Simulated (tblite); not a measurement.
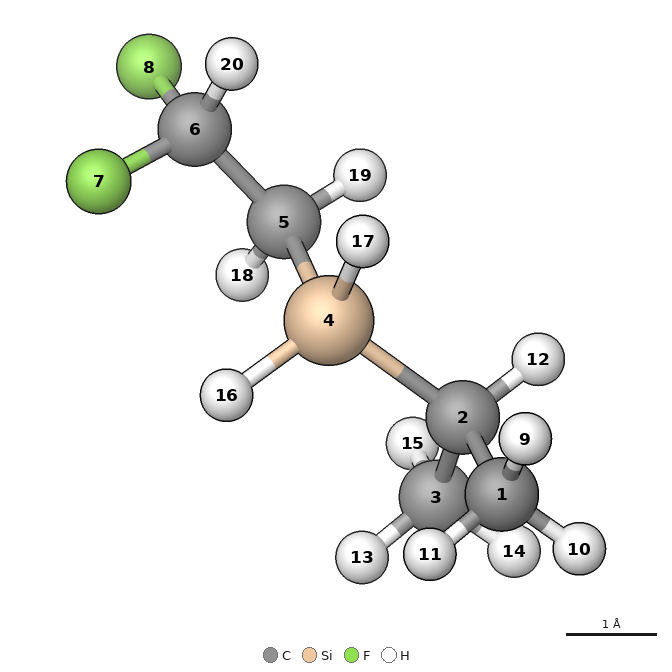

Numbered structure. The computed structure is the end point of a GFN2-xTB optimisation. A GFN2-xTB frequency run at this geometry shows a minimum.

What are the angles C1–C2–H12, C2–C1–H11, C2–C3–H13, C2–C3–H14, C2–Si4–H16, C2–Si4–H17, C3–C2–H12, Si4–C2–H12, Si4–C5–H18, C5–C6–F8, C5–C6–H20, C6–C5–H18?

| angle | degrees |
| --- | --- |
| C1–C2–H12 | 107.5 |
| C2–C1–H11 | 110.5 |
| C2–C3–H13 | 110.6 |
| C2–C3–H14 | 110.4 |
| C2–Si4–H16 | 110.7 |
| C2–Si4–H17 | 109.5 |
| C3–C2–H12 | 107.7 |
| Si4–C2–H12 | 109.2 |
| Si4–C5–H18 | 110.9 |
| C5–C6–F8 | 111.9 |
| C5–C6–H20 | 113.6 |
| C6–C5–H18 | 107.8 |

Timing: the GFN2-xTB harmonic vibrations run behind this (20 atoms in its input) needed 0.81 s of wall time on one thread of Arm Neoverse V1, with a peak memory of 0.18 GiB. The host was shared with other jobs, which can slow a run.
